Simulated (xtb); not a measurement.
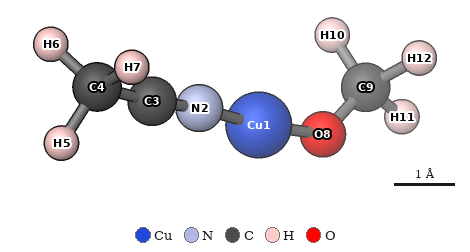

*The starting structure (ball-and-stick view, seen at a tilt; atoms are numbered from 1 in the order of the input). Sticks mark near contacts.*

Run report: C3H6CuNO, geometry relaxation (part 1 of 3)

The run: geometry relaxation of C3H6CuNO (Cu(NCMe)(OMe)), SMILES CC#[N]->[Cu][O]C. Method and program: GFN0-xTB (xtb 6.7.1).

### The input (start.xyz)
```
12

Cu     0.059580    -0.414310    -0.821900
N      0.113830    -0.406530     0.865920
C      0.085600    -0.511860     2.062550
C     -0.039430    -0.538120     3.402130
H     -0.047790    -1.611240     3.801200
H     -0.876450    -0.118830     3.906830
H      0.885490     0.005050     3.819780
O      0.060620    -0.275520    -2.496120
C     -0.126930     0.666050    -3.385420
H     -1.071630     1.291820    -3.247630
H     -0.061780     0.359480    -4.457100
H      0.747900     1.448270    -3.412970
```

Machine: 1 thread of Intel Xeon @ 2.50GHz (Skylake/Cascade Lake), 189 GiB of memory available, shared host.

Launched with:
```bash
xtb start.xyz -o loose --gfn 0 -P 1 > xtb.out
```

### Output
```
* xtb version 6.7.1
   ID    Z sym.   atoms
    1   29 Cu     1
    2    7 N      2
    3    6 C      3, 4, 9
    4    1 H      5-7, 10-12
    5    8 O      8

           -------------------------------------------------
          |                Calculation Setup                |
           -------------------------------------------------

          program call               : xtb start.xyz -o loose --gfn 0 -P 1
          coordinate file            : start.xyz
          omp threads                :                     1

           -------------------------------------------------
          |                 G F N 0 - x T B                 |
           -------------------------------------------------

      * Hamiltonian:
        H0-scaling (s, p, d)           2.000000    2.486800    2.270000
        zeta-weighting                 1.000000
      * Dispersion:
        s8                             2.850000
        a1                             0.800000
        a2                             4.600000
        s9                             0.000000
      * Repulsion:
        kExp                           1.500000
        rExp                           1.000000
      * Coulomb:
        alpha                          0.000000
        third order                    atomic
        anisotropic                    false
      * Polar bond correction:
        rad-shift                      0.053700
        strength                      -0.012900
        en-exp                         3.484700
        en-scale                       0.509700

          ...................................................
          :                      SETUP                      :
          :.................................................:
          :  # basis functions                  42          :
          :  # atomic orbitals                  41          :
          :  # shells                           25          :
          :  # electrons                        40          :
          :  electronic temp.          300.0000000     K    :
          :  accuracy                    1.0000000          :
          :  -> integral cutoff          0.2500000E+02      :
          :  -> integral neglect         0.1000000E-07      :
          ...................................................
  Checking positiv definite overlap ...  done.

         #    Occupation            Energy/Eh            Energy/eV
      -------------------------------------------------------------
         1        2.0000           -0.7085161             -19.2797
       ...           ...                  ...                  ...
        14        2.0000           -0.4366277             -11.8812
        15        2.0000           -0.4339610             -11.8087
        16        2.0000           -0.4150047             -11.2929
        17        2.0000           -0.4149987             -11.2927
        18        2.0000           -0.3929936             -10.6939
        19        2.0000           -0.3803767             -10.3506
        20        2.0000           -0.3791657             -10.3176 (HOMO)
        21                         -0.2584928              -7.0339 (LUMO)
        22                         -0.2545275              -6.9260
        23                         -0.1533303              -4.1723
        24                         -0.1507953              -4.1033
        25                         -0.0976672              -2.6577
       ...                                ...                  ...
        41                          0.9433107              25.6688
      -------------------------------------------------------------
                  HL-Gap            0.1206729 Eh            3.2837 eV
             Fermi-level            0.0000000 Eh            0.0000 eV

 EHT (total)                   0 d,  0 h,  0 min,  0.005 sec
 EHT setup                      ...        0 min,  0.000 sec (  2.953%)
 Coordination number            ...        0 min,  0.000 sec (  1.049%)
 EEQ model density              ...        0 min,  0.000 sec (  1.582%)
 D4 Dispersion                  ...        0 min,  0.000 sec (  4.866%)
 Integral evaluation            ...        0 min,  0.001 sec ( 26.052%)
 Cholesky factorization         ...        0 min,  0.000 sec (  2.195%)
 Zeroth order Hamiltonian       ...        0 min,  0.001 sec ( 13.055%)
 Gradient calculation           ...        0 min,  0.002 sec ( 42.916%)

         :::::::::::::::::::::::::::::::::::::::::::::::::::::
         ::                     SUMMARY                     ::
         :::::::::::::::::::::::::::::::::::::::::::::::::::::
         :: total energy             -20.401116842258 Eh    ::
         :: gradient norm              0.237204060130 Eh/a0 ::
         :: HOMO-LUMO gap              3.283676845166 eV    ::
         ::.................................................::
         :: H0 energy                -20.490086757192 Eh    ::
         :: repulsion energy           0.227303145713 Eh    ::
         :: electrostat energy        -0.115598775660 Eh    ::
         :: -> Gsolv                   0.000000000000 Eh    ::
         ::    -> Gsasa                0.000000000000 Eh    ::
         ::    -> Gshift               0.000000000000 Eh    ::
         :: dispersion energy         -0.002713542931 Eh    ::
         :: short-range corr.         -0.020020912189 Eh    ::
         :: add. restraining           0.000000000000 Eh    ::
         :: total charge              -0.000000000000 e     ::
         :::::::::::::::::::::::::::::::::::::::::::::::::::::

      -----------------------------------------------------------
     |                   =====================                   |
     |                        A N C O P T                        |
     |                   =====================                   |
     |               Approximate Normal Coordinate               |
     |                Rational Function Optimizer                |
      -----------------------------------------------------------
      -----------------------------------------------------------
     |                   =====================                   |
     |                        A N C O P T                        |
     |                   =====================                   |
     |               Approximate Normal Coordinate               |
     |                Rational Function Optimizer                |
      -----------------------------------------------------------

          ...................................................
          :                      SETUP                      :
          :.................................................:
          :   optimization level             loose          :
          :   max. optcycles                   200          :
          :   ANC micro-cycles                  20          :
          :   degrees of freedom                30          :
          :.................................................:
          :   RF solver                   davidson          :
          :   write xtbopt.log                true          :
          :   linear?                        false          :
          :   energy convergence         0.5000000E-04 Eh   :
          :   grad. convergence          0.4000000E-02 Eh/α :
          :   maxmium RF displ.          1.0000000          :
          :   Hlow (freq-cutoff)         0.1000000E-01      :
          :   Hmax (freq-cutoff)         5.0000000          :
          :   S6 in model hess.         20.0000000          :
          ...................................................

generating ANC from exact Hessian ...
Using Lindh-Hessian (1995)
 Shifting diagonal of input Hessian by    9.2417445778301063E-003
 Lowest  eigenvalues of input Hessian
    0.000000    0.000000    0.000000    0.000000    0.000000    0.000000
    0.010000    0.010345    0.010474    0.011015    0.021375    0.046224
    0.061991    0.073539    0.076343    0.085085    0.087763    0.095188
 Highest eigenvalues
    1.030911    1.090627    1.230303    1.562438    2.066455    2.790012

........................................................................
.............................. CYCLE    1 ..............................
........................................................................
     Diagonalization            ...        0 min,  0.001 sec
 * total energy  :   -20.4011168 Eh     change        0.0000000E+00 Eh
   gradient norm :     0.2372038 Eh/α   predicted     0.0000000E+00 (   0.00%)
   displ. norm   :     0.2601261 α      lambda       -0.3539845E-01
   maximum displ.:     0.1199516 α      in ANC's #11, #9, #27, ...

........................................................................
.............................. CYCLE    2 ..............................
........................................................................
     Diagonalization            ...        0 min,  0.001 sec
 * total energy  :   -20.4263586 Eh     change       -0.2524173E-01 Eh
   gradient norm :     0.0983062 Eh/α   predicted    -0.1889686E-01 ( -25.14%)
   displ. norm   :     0.2337939 α      lambda       -0.1663284E-01
   maximum displ.:     0.0991074 α      in ANC's #21, #7, #27, ...

........................................................................
.............................. CYCLE    3 ..............................
........................................................................
     Diagonalization            ...        0 min,  0.001 sec
 * total energy  :   -20.4357110 Eh     change       -0.9352455E-02 Eh
   gradient norm :     0.0439108 Eh/α   predicted    -0.8770993E-02 (  -6.22%)
   displ. norm   :     0.1549787 α      lambda       -0.3156071E-02
   maximum displ.:     0.0777498 α      in ANC's #7, #10, #18, ...

........................................................................
.............................. CYCLE    4 ..............................
........................................................................
     Diagonalization            ...        0 min,  0.001 sec
 * total energy  :   -20.4379067 Eh     change       -0.2195652E-02 Eh
   gradient norm :     0.0241111 Eh/α   predicted    -0.1615936E-02 ( -26.40%)
   displ. norm   :     0.1756371 α      lambda       -0.1821548E-02
   maximum displ.:     0.0802937 α      in ANC's #7, #4, #11, ...

........................................................................
.............................. CYCLE    5 ..............................
........................................................................
     Diagonalization            ...        0 min,  0.001 sec
 * total energy  :   -20.4390954 Eh     change       -0.1188749E-02 Eh
   gradient norm :     0.0203571 Eh/α   predicted    -0.9388703E-03 ( -21.02%)
   displ. norm   :     0.1109798 α      lambda       -0.6879593E-03
   maximum displ.:     0.0540958 α      in ANC's #4, #7, #10, ...

........................................................................
.............................. CYCLE    6 ..............................
........................................................................
     Diagonalization            ...        0 min,  0.001 sec
 * total energy  :   -20.4395845 Eh     change       -0.4890822E-03 Eh
   gradient norm :     0.0156646 Eh/α   predicted    -0.3482157E-03 ( -28.80%)
   displ. norm   :     0.0941445 α      lambda       -0.4370595E-03
   maximum displ.:     0.0594748 α      in ANC's #1, #10, #11, ...

........................................................................
.............................. CYCLE    7 ..............................
........................................................................
     Diagonalization            ...        0 min,  0.001 sec
 * total energy  :   -20.4398693 Eh     change       -0.2848400E-03 Eh
   gradient norm :     0.0081161 Eh/α   predicted    -0.2204668E-03 ( -22.60%)
   displ. norm   :     0.0484985 α      lambda       -0.1281592E-03
   maximum displ.:     0.0275033 α      in ANC's #1, #5, #12, ...

........................................................................
.............................. CYCLE    8 ..............................
........................................................................
     Diagonalization            ...        0 min,  0.001 sec
 * total energy  :   -20.4399523 Eh     change       -0.8296029E-04 Eh
   gradient norm :     0.0033145 Eh/α   predicted    -0.6422895E-04 ( -22.58%)
   displ. norm   :     0.0477853 α      lambda       -0.4367572E-04
   maximum displ.:     0.0283624 α      in ANC's #4, #5, #1, ...

........................................................................
.............................. CYCLE    9 ..............................
........................................................................
     Diagonalization            ...        0 min,  0.001 sec
 * total energy  :   -20.4399821 Eh     change       -0.2982800E-04 Eh
   gradient norm :     0.0024555 Eh/α   predicted    -0.2188634E-04 ( -26.62%)
   displ. norm   :     0.0481954 α      lambda       -0.2764229E-04
   maximum displ.:     0.0324629 α      in ANC's #4, #5, #12, ...

   *** GEOMETRY OPTIMIZATION CONVERGED AFTER 9 ITERATIONS ***

------------------------------------------------------------------------
 total energy gain   :        -0.0388653 Eh      -24.3883 kcal/mol
 total RMSD          :         0.2289103 a0        0.1211 Å
 total power (kW/mol):       -11.3378687 (step)-2185.8603 (real)
------------------------------------------------------------------------

 ANCopt (total)                0 d,  0 h,  0 min,  0.047 sec
 optimizer setup                ...        0 min,  0.000 sec (  0.245%)
 model hessian                  ...        0 min,  0.000 sec (  0.851%)
 ANC generation                 ...        0 min,  0.000 sec (  0.923%)
 coordinate transformation      ...        0 min,  0.000 sec (  0.276%)
 single point calculation       ...        0 min,  0.042 sec ( 90.342%)
 optimization log               ...        0 min,  0.001 sec (  2.723%)
 hessian update                 ...        0 min,  0.000 sec (  0.286%)
 rational function              ...        0 min,  0.001 sec (  2.824%)

================
 final structure:
================
```

Timing: the xtb run behind this (12 atoms in its input) took 0.14 s of wall time on one thread of Intel Xeon at 2.5 GHz (Skylake/Cascade Lake). The machine was shared with other jobs, which can slow a run.
